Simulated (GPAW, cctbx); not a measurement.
# Structure factors of Ca₃GeO by PBE, LDA and RPBE

Ca₃GeO in the cubic space group Pm3̄m, a = 4.746 Å. The same cell was run with PBE, LDA and RPBE in GPAW, and the bars show how far three structure factors of the conventional cell lie from those by PBE. The cell and the atoms were relaxed with PBE first. Core electrons are frozen as in free atoms.

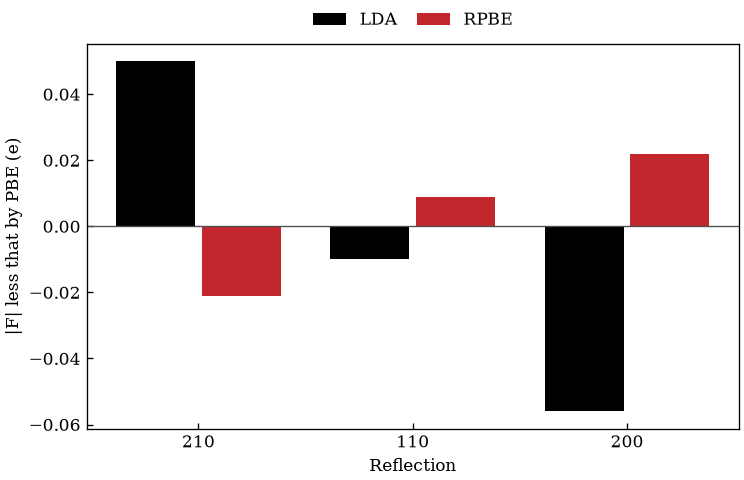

```
functional  F(210) (e)  F(110) (e)  F(200) (e)
       PBE       5.457      18.681      72.983
       LDA       5.507      18.671      72.927
      RPBE       5.436      18.690      73.005
```

The largest difference is −0.056 e, by LDA on 200. For comparison, bonding itself changes |F| of 200 by 0.384 e with PBE, so the choice of functional is a small correction to it. The structure is taken as given: this run doesn't tell whether it is the form that the compound takes at room conditions.

Unless a measurement is named, the values are calculated.

Wall times of the underlying runs (Ca3GeO), on shared hosts:

| program | run | level | atoms | k-mesh | cutoff | hardware | wall time |
| --- | --- | --- | --- | --- | --- | --- | --- |
| GPAW | SCF and density | PBE | 5 | 5×5×5 | 550 eV | 4 MPI ranks of Arm Neoverse V1 | 9.6 s |
| GPAW | SCF and density | LDA | 5 | 5×5×5 | 550 eV | 4 MPI ranks of Arm Neoverse V1 | 9.5 s |
| GPAW | SCF and density | RPBE | 5 | 5×5×5 | 550 eV | 4 MPI ranks of Arm Neoverse V1 | 9.7 s |
| cctbx | structure factors | – | – | – | – | 1 thread of Arm Neoverse V1 | 0.29 s |

Each time is that of one step. Some steps read the files of earlier runs, which need not all be listed here.
